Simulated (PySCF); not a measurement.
# Atomic calculation for Tl³⁺

- system: Tl³⁺, configuration 1s2 2s2 2p6 3s2 3p6 3d10 4s2 4p6 4d10 4f14 5s2 5p6 5d10, multiplicity 1.
- method: unrestricted PBE, aug-cc-pVDZ-PP with ECP60, scalar-relativistic core potential (PySCF)

Input file:
```python
from pyscf import gto, scf, dft, mp, cc
import basis_set_exchange as bse
txt = bse.get_basis("aug-cc-pVDZ-PP", elements=["Tl"], fmt="nwchem", header=False)
cut = txt.index("\nECP")
mol = gto.M(atom="Tl 0 0 0", charge=3, spin=0, symmetry="D2h",
            basis=gto.basis.parse(txt[:cut]),
            ecp={"Tl": gto.basis.parse_ecp(txt[cut:])})
mf = dft.UKS(mol, xc="PBE")
mf.irrep_nelec = {'Ag': (3, 3), 'B1g': (1, 1), 'B2g': (1, 1), 'B3g': (1, 1), 'B1u': (1, 1), 'B2u': (1, 1), 'B3u': (1, 1)}
mf.kernel()
```

The script is an equivalent of what the driver set up; the driver started from orbitals of its own, so the log can be shorter than this script's would be, and it computed the properties (radii, ⟨L²⟩, response) afterwards. It also set what the script leaves out: ang = 26. It held the occupations shell by shell, which the script's counts by irreducible representation don't always enforce.

The run was one of a batch that the task file lists, launched with:
```bash
OMP_NUM_THREADS=1 python <driver script> TASK.json OUT
```

Output (extracts):
```
damping factor = 0
level_shift factor = 0
DIIS = <class 'pyscf.scf.diis.CDIIS'>
diis_start_cycle = 1
diis_space = 10
diis_damp = 0
SCF conv_tol = 1e-09
SCF conv_tol_grad = None
number electrons alpha = 9  beta = 9
XC functionals = PBE
    J. P. Perdew, K. Burke, and M. Ernzerhof.,  Phys. Rev. Lett. 77, 3865 (1996)
    J. P. Perdew, K. Burke, and M. Ernzerhof.,  Phys. Rev. Lett. 78, 1396 (1997)
    J. P. Perdew, K. Burke, and M. Ernzerhof.,  Phys. Rev. Lett. 77, 3865 (1996)
    J. P. Perdew, K. Burke, and M. Ernzerhof.,  Phys. Rev. Lett. 78, 1396 (1997)
cycle= 1 E= -170.464605744469  delta_E= -0.00528  |g|= 0.00952  |ddm|= 0.155
cycle= 2 E= -170.464646085207  delta_E= -4.03e-05  |g|= 0.00375  |ddm|= 0.0164
cycle= 3 E= -170.464652409635  delta_E= -6.32e-06  |g|= 4.72e-05  |ddm|= 0.00457
cycle= 4 E= -170.464652410777  delta_E= -1.14e-09  |g|= 1.92e-08  |ddm|= 5.88e-05
cycle= 5 E= -170.464652410777  delta_E= 1.99e-13  |g|= 1.34e-10  |ddm|= 2.55e-08
converged SCF energy = -170.464652410777  <S^2> = -1.7763568e-15  2S+1 = 1
```

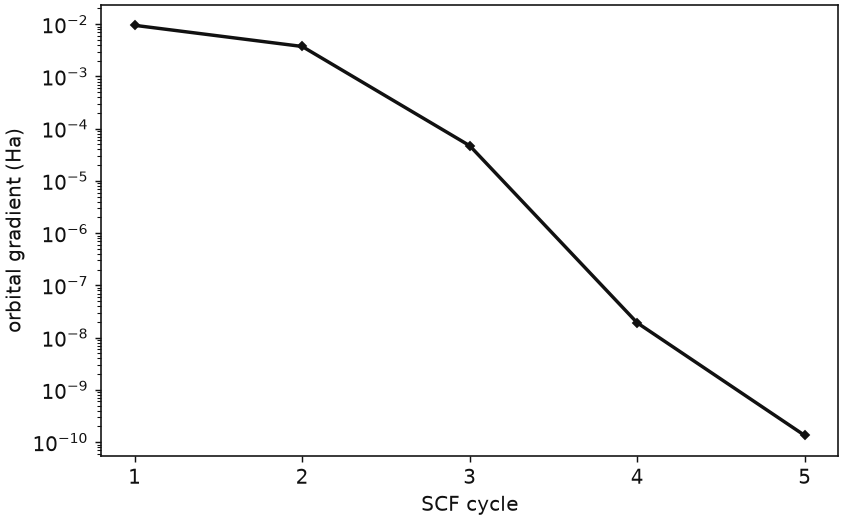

*Convergence: orbital gradient against the SCF cycle.*

The residual falls at every step. It goes from 0.0095 to 1.3×10⁻¹⁰ in 5 steps.

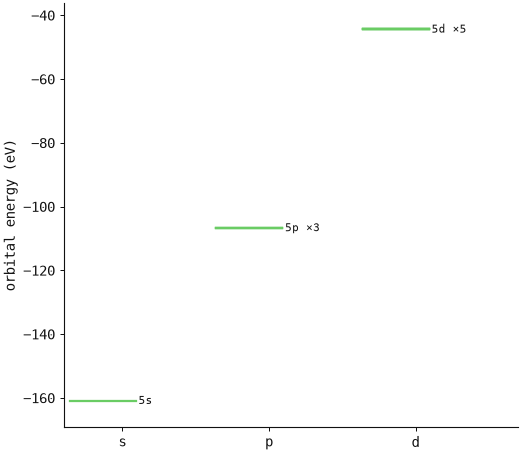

*Orbital energies of the mean field, from the top down to −161.0 eV, by angular momentum; ×n counts the orbitals under one label.*

The highest filled orbital is 5d at −44.4 eV, the lowest empty one s at −34.9 eV.

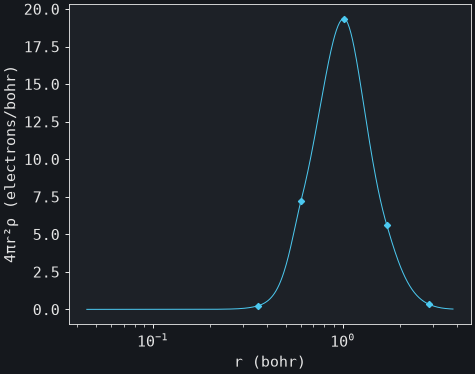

*Spherically averaged radial density 4πr²ρ of the mean field (valence electrons alone, under a core potential); markers are the stored points, which are sparse, and the line is a monotone interpolation between them.*

The largest stored value is 19.4 electrons/bohr at r = 1.0 bohr. Root-mean-square radii of the shells: 5s 0.944, 5p 1.08, 5d 1.45 bohr.

Outcome:

| quantity | value |
| --- | --- |
| outcome | converged |
| total energy (valence electrons, under a core potential) | −170.464652 hartree |
| SCF iterations | 5 |
| hardware | 1 thread of Arm Neoverse V2, 23 GiB of memory available, shared host |

What is odd here:

One thing in this input was made odd on purpose: angular grid far too coarse. The program ran to the end. The state is spherical (⟨L²⟩ = 0), so a coarse angular grid should matter little or not at all here.

Cost: the PySCF run behind this took 0.04 s of wall time on one thread of Arm Neoverse V2. The machine was shared, so the time is rough. Work shared with other runs, such as the integrals, isn't counted.
